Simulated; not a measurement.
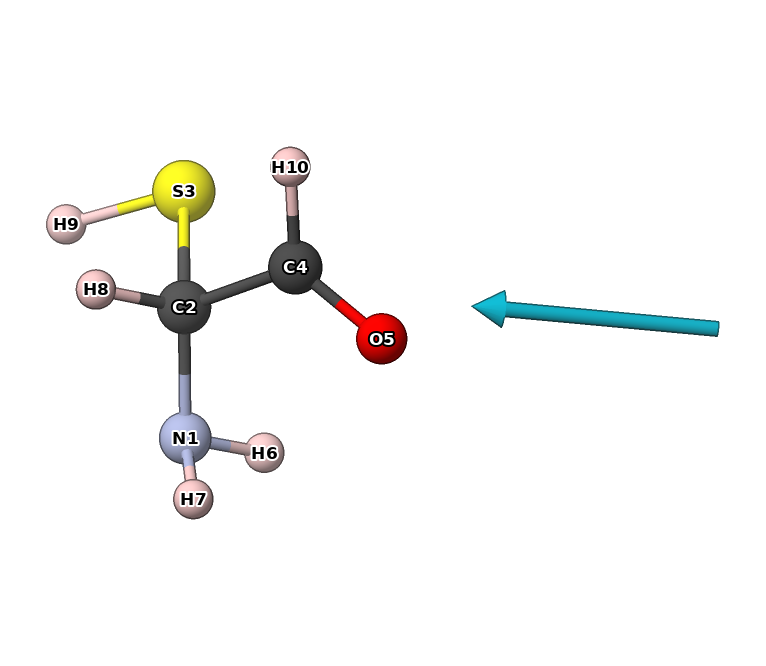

The arrow beside the molecule shows the direction of the dipole moment, from the negative to the positive end (its length means nothing). The geometry was computed by an optimisation with PBE0-D4/def2-TZVP. No frequency run is at hand to confirm it as a minimum. Method: RKS PBE-D4/def2-TZVPP.

Estimate the dipole moment.

Answer. 1.67 D; it points from the side of O5 to the side of H8, H9 (the outermost atoms at the two ends).

Time and hardware: the PBE-D4/def2-TZVPP single point behind this (10 atoms in its input) needed 1.8 s (wall time) on 4 threads of AMD EPYC 7B13. The host was shared, so the time is rough. The program was a development build.
